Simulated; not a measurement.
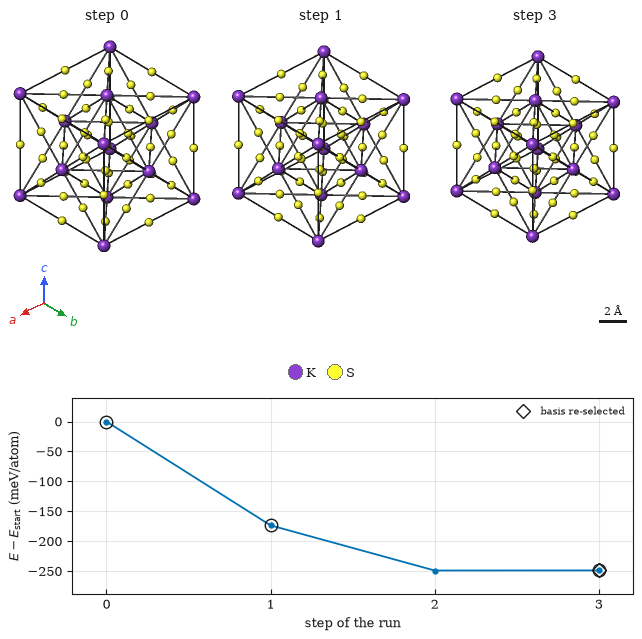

Frames of a relaxation of crystalline KS$_{7}$ (a generated structure, set up in Fm-3m) (coarse preliminary run), marked on the history of the run. The picture is a ball-and-stick view of the conventional cell (4 times the calculation's cell), seen from a free direction. Lengths and directions refer to the drawn axes.

Level of theory: DFT PBE, scalar-relativistic, plane waves, PAW. (plane-wave cutoff 420 eV; k-point mesh 4 × 4 × 4; occupations gaussian; smearing width 0.1 eV; no spin polarisation; cell and atoms relaxed; force threshold 0.04 eV/Å; at most 70 steps)

What happens along the run?

After 2 accepted moves (3 points after the start) the energy has fallen by 249 meV per atom. All forces vanish by symmetry, so only the cell relaxes. The pressure goes from −9.16 to −0.10 GPa. The SCF was repeated once at an unchanged geometry on a basis and grid sized afresh for the cell, which shifted the energy by 0.2 meV per atom at most. The atoms keep their places relative to the cell (all moves are under 0.005 Å). The drawn cell changes as follows: a = b = c 9.191 → 8.295 Å (−9.7 %); the volume changes by −26.5 %. Among the contacts that change: K–S 3.249 → 2.933 Å, S–S 3.249 → 2.933 Å. The space group stays Fm-3m (No. 225). Energy changes below include the shifts from bases selected anew. From step 0 to 1: volume −13.9 %, energy −173 meV per atom. From step 1 to 3: volume −14.6 %, energy −75.3 meV per atom.

The PBE cell relaxation behind this (8 atoms in its input) needed 12 s (wall time) on one thread of Arm Neoverse V2, with a peak memory of 0.41 GiB. Launch command: `dft run input.yaml --threads 1 --pin off --max-ram 2048MiB --backend cpu --events-out ev --progress --plain --runs-dir out`. The host was shared, so the time is rough. The program was a development build.
